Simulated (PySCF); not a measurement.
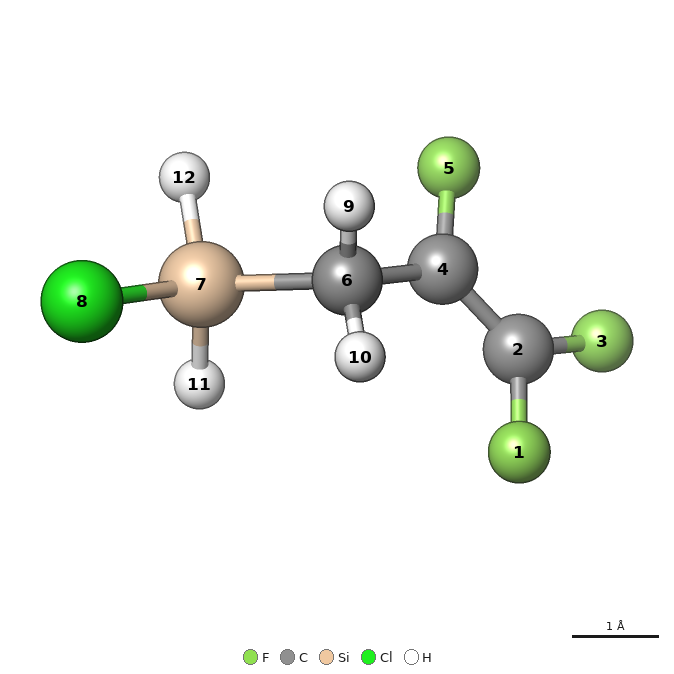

The view is orthographic, and the bar gives the scale. The geometry was computed by an optimisation with GFN2-xTB. No frequency run is at hand to confirm it as a minimum.

Write Cartesian coordinates in Å in the frame of the picture: x to the right, y up, z towards the viewer, origin at the mean of the atomic positions.

```xyz
12
C3H4ClF3Si
F    1.92  -1.81   0.08
C    1.91  -0.61  -0.51
F    2.89  -0.51  -1.40
C    1.03   0.33  -0.20
F    1.10   1.51  -0.85
C   -0.09   0.20   0.77
Si  -1.79   0.15  -0.13
Cl  -3.18  -0.05   1.30
H   -0.06   1.07   1.44
H    0.06  -0.69   1.37
H   -1.81  -1.01  -1.02
H   -1.99   1.40  -0.85
```

Cost: the B3LYP/pcJ-1 indirect spin-spin coupling run behind this (12 atoms in its input) needed 2.5 min of wall time on one thread of Arm Neoverse N1, with a peak memory of 1 GiB. The host was shared with other jobs.
